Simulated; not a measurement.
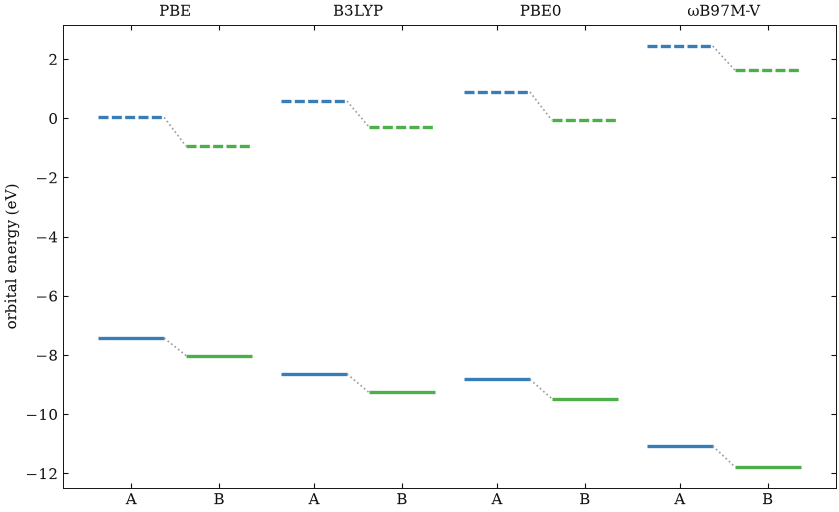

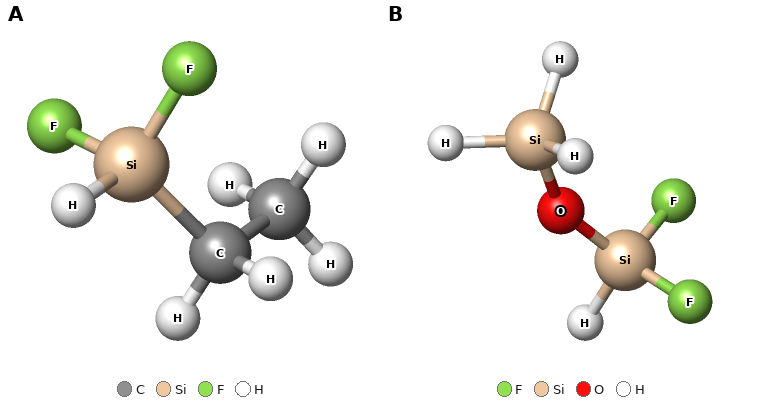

One change: A, C₂H₆F₂Si (SMILES CC[SiH](F)F), becomes B, Si₂H₄OF₂ (SMILES F[SiH](F)O[SiH3]). C₂H₅ on Si is replaced by SiH₃O (bound through O). HOMO (solid) and LUMO (dashed) computed in def2-TZVPP at PBE0-D4/def2-TZVP geometries, both minima by their frequencies, gas phase. Empty levels above zero depend strongly on the basis.

What does the change do to HOMO and LUMO?

Answer. PBE: the HOMO falls by 0.59 eV, the LUMO falls by 0.98 eV, and the separation goes from 7.46 to 7.07 eV. B3LYP: the HOMO falls by 0.63 eV, the LUMO falls by 0.87 eV, and the separation goes from 9.22 to 8.98 eV. PBE0: the HOMO falls by 0.65 eV, the LUMO falls by 0.95 eV, and the separation goes from 9.72 to 9.41 eV. ωB97M-V: the HOMO falls by 0.70 eV, the LUMO falls by 0.81 eV, and the separation goes from 13.52 to 13.41 eV.

Do the functionals agree on the effect?

Answer. They agree on the direction for both levels; the HOMO shift lies between −0.70 and −0.59 eV and the LUMO shift between −0.98 and −0.81 eV, while the separations themselves differ by up to 6.3 eV between functionals.

Note: one conformer of each flexible molecule.
